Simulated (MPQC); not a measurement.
**CClF3 (methane, chlorotrifluoro-): HF/def2-SVPD**

Aim: the vertical ionisation energy of CClF3 (methane, chlorotrifluoro-) at HF/def2-SVPD, from 2 runs. 

The results are computed with MPQC 2.3.1.

### Step 1. Starting point

CClF3: 5 atoms, total charge 0, spin state singlet. SMILES: `FC(F)(F)Cl`. The shape is that of a PBE0-D4/def2-TZVP optimisation.

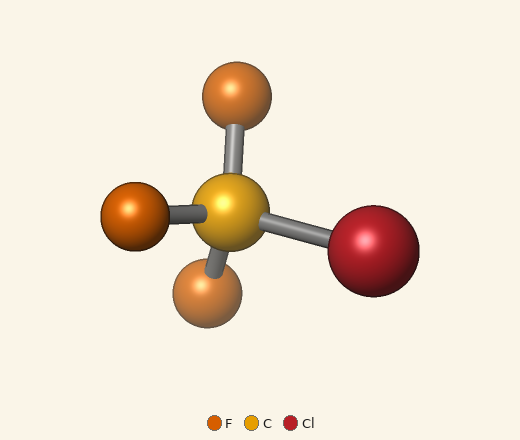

Viewed from a chosen angle; fluorine orange, carbon amber, chlorine red.

### Step 2. The energy at HF/def2-SVPD

run.in

```
molecule<Molecule>: (
   symmetry = c1
   unit = angstrom
   { atoms geometry } = {
      F  [ 0.213700       0.019100       1.326100 ]
      C  [ -0.002200      -0.082500       0.026100 ]
      F  [ -1.249600      -0.474600      -0.167100 ]
      F  [ 0.811700      -0.999000      -0.468500 ]
      Cl [ 0.276300       1.463300      -0.758000 ]
   }
)
basis<GaussianBasisSet>: (
   name = "def2-SVPD"
   molecule = $:molecule
   basisdir = "."
   puream = yes
)
mpqc: (
   checkpoint = no
   savestate = no
   restart = no
   do_energy = yes
   do_gradient = no
   optimize = no
   mole<CLHF>: (
      molecule = $:molecule
      basis = $:basis
      total_charge = 0
      memory = 1000000000
      print_evals = yes
      print_npa = yes
      maxiter = 120
      value_accuracy = 1e-08
      guess_wavefunction<CLHF>: (
         molecule = $:molecule
         total_charge = 0
         memory = 1000000000
         value_accuracy = 1e-3
         basis<GaussianBasisSet>: (
            name = "STO-3G"
            molecule = $:molecule
         )
      )
   )
)
```

The basis set def2-SVPD is read from a file made from the Basis Set Exchange's data (not shown).

The run is started by

```
$ mpqc -o run.out run.in
```

The program printed, cut to the lines that bear on the results:

```text
MPQC: Massively Parallel Quantum Chemistry
[...]
      CLSCF::init: total charge = 0
[...]
      nbasis = 29
[...]
      iter     1 energy = -784.5487682439 delta = 4.69425e-01
[...]
  LUMO is    26   A =   0.091756
  total scf energy = -795.2896203395
Value of the MolecularEnergy: -795.2896203395
[...]
      symmetry = c1
[...]
```

Wall time 44 s (1 thread of Arm Neoverse N1, shared host); peak memory 0.51 GiB.

### Step 3. The doublet cation at the same level

mol.in

```
molecule<Molecule>: (
  symmetry = c1
  unit = angstrom
  { atoms geometry } = {
    F  [ 0.213700       0.019100       1.326100 ]
    C  [ -0.002200      -0.082500       0.026100 ]
    F  [ -1.249600      -0.474600      -0.167100 ]
    F  [ 0.811700      -0.999000      -0.468500 ]
    Cl [ 0.276300       1.463300      -0.758000 ]
  }
)
basis<GaussianBasisSet>: (
  name = "def2-SVPD"
  molecule = $:molecule
  basisdir = "."
  puream = yes
)
mpqc: (
  checkpoint = no
  savestate = no
  restart = no
  do_energy = yes
  do_gradient = no
  optimize = no
  mole<UHF>: (
    molecule = $:molecule
    basis = $:basis
    total_charge = 1
    multiplicity = 2
    memory = 1000000000
    print_evals = yes
    print_npa = yes
    maxiter = 120
    value_accuracy = 1e-08
    guess_wavefunction<ExtendedHuckelWfn>: (
      molecule = $:molecule
      total_charge = 1
      multiplicity = 2
      basis<GaussianBasisSet>: (
        name = "STO-3G"
        molecule = $:molecule
      )
    )
  )
)
```

The basis set def2-SVPD is read from a file made from the Basis Set Exchange's data (not shown).

The run is started by

```
$ mpqc mol.in > mol.out
```

The program printed, cut to the lines that bear on the results:

```text
MPQC: Massively Parallel Quantum Chemistry
[...]
  USCF::init: total charge = 1
[...]
  iter     1 energy = -762.3248512091 delta = 1.19467e-01
[...]
  <S^2>      = 0.759268
  total scf energy = -794.8395610015
Value of the MolecularEnergy: -794.8395610015
[...]
      symmetry = c1
[...]
      nbasis = 116
[...]
    nalpha = 25
    nbeta = 24
[...]
```

Run time: 78 s. Hardware: 1 thread of Arm Neoverse N1, shared host; peak memory 0.51 GiB.

### Step 4. Results

At HF/def2-SVPD:

| quantity | value |
| --- | --- |
| singlet CClF3: total energy | -795.28962 Eh |
| singlet CClF3: HOMO energy | -13.87 eV |
| singlet CClF3: LUMO energy | 2.50 eV |
| singlet CClF3: HOMO–LUMO gap | 16.37 eV |
| doublet cation: total energy | -794.83956 Eh |
| doublet cation: ⟨S²⟩ | 0.759 |
| vertical ionisation energy (to the doublet cation) | 12.247 eV |

The vertical ionisation energy comes to 12.25 eV (1182 kJ/mol). −ε(HOMO) before ionisation, 13.87 eV, is 1.63 eV above this ionisation energy.
